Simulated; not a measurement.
CH$_{6}$AlClO

```yaml
atoms:
  - { symbol: Al, position_ang: [0.1725, -0.0181, 0.4428] }
  - { symbol: O, position_ang: [1.3591, 1.0876, -0.4524] }
  - { symbol: C, position_ang: [-1.1048, -1.0182, -0.6044] }
  - { symbol: Cl, position_ang: [1.1478, -0.8634, 2.1181] }
  - { symbol: H, position_ang: [0.5641, 1.7154, 0.2372] }
  - { symbol: H, position_ang: [-0.3143, 1.6291, 0.8460] }
  - { symbol: H, position_ang: [2.2653, 1.1535, -0.1354] }
  - { symbol: H, position_ang: [-1.9454, -1.3544, 0.0087] }
  - { symbol: H, position_ang: [-1.5055, -0.4210, -1.4275] }
  - { symbol: H, position_ang: [-0.6391, -1.9108, -1.0330] }
```

A transition-state structure; geometry: PBE0-D4/def2-TZVP.

Theory: RKS PBE0-D4/def2-TZVPP.

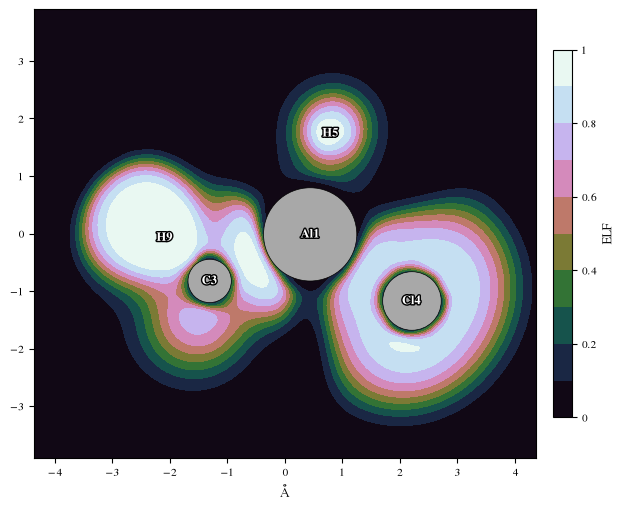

Figure 1. ELF on the plane of atoms Cl4, Al1 and H5. Grey discs cover the atomic cores.

### What do the fields say about this system?

Atoms in the plane: Al, C, Cl and H. C–Al (1.93 Å): the ELF peaks at about 0.95 between the atoms (a shared but strongly polarised pair). Al–Cl (2.11 Å): the ELF peaks at about 0.85 in the valence shell of Cl, 0.9 Å from its nucleus, and is about 0.80 at the midpoint. C–H (1.09 Å): the ELF climbs to about 1 towards the hydrogen, as it does in any bond to H (a covalent bond by its length). Al–H (1.79 Å): the ELF climbs to about 0.90 towards the hydrogen. The ELF also peaks beside Cl4, away from the bonds: lone-pair regions.

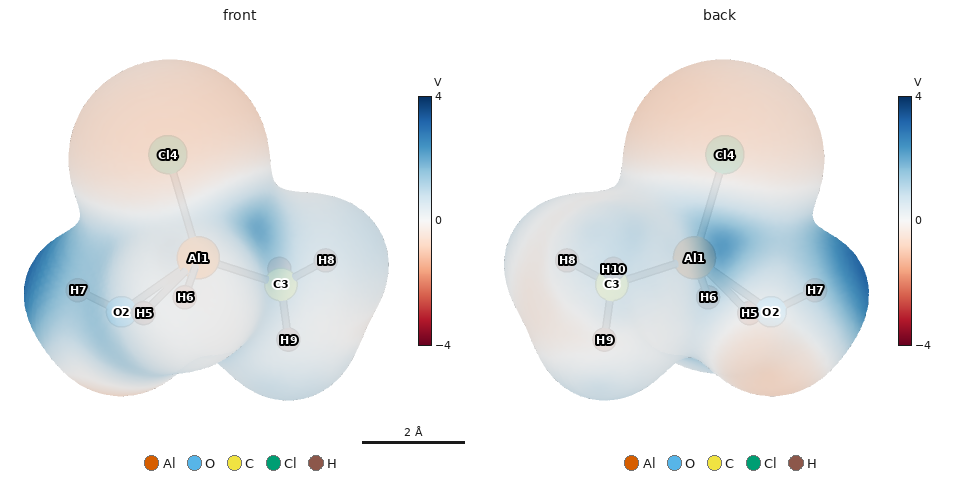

Figure 2. The molecular electrostatic potential painted on the density surface at 0.002 e/bohr³, seen from the front and from behind; red is negative and blue positive.

### Where is the surface potential most negative and most positive?

The most negative region (about −0.7 V, or −16 kcal/mol for a unit charge) lies over O2 and Cl4, the most positive (about +3.0 V, or +69 kcal/mol for a unit charge) over H7.

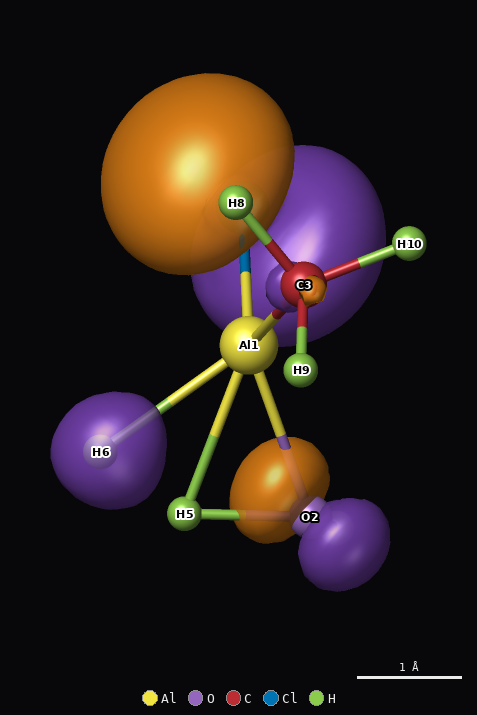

Figure 3. The HOMO−1 at ±0.15 Å⁻³ᐟ² (orange and purple are the two phases), seen at an oblique angle.

### What is the character of this orbital?

It lies mainly on Cl4 (about 70 %) and O2 (about 10 %); largely a lone pair of Cl4. Its energy is −8.88 eV.

The PBE0-D4/def2-TZVPP run behind this (10 atoms in its input) needed 2.4 s of wall time on 4 threads of Arm Neoverse V1. Launch command: `dft run in.yaml --threads 4 --pin off --events-out ev --progress --plain --max-ram 9574MiB`. The host was shared with other jobs. The program was a development build.
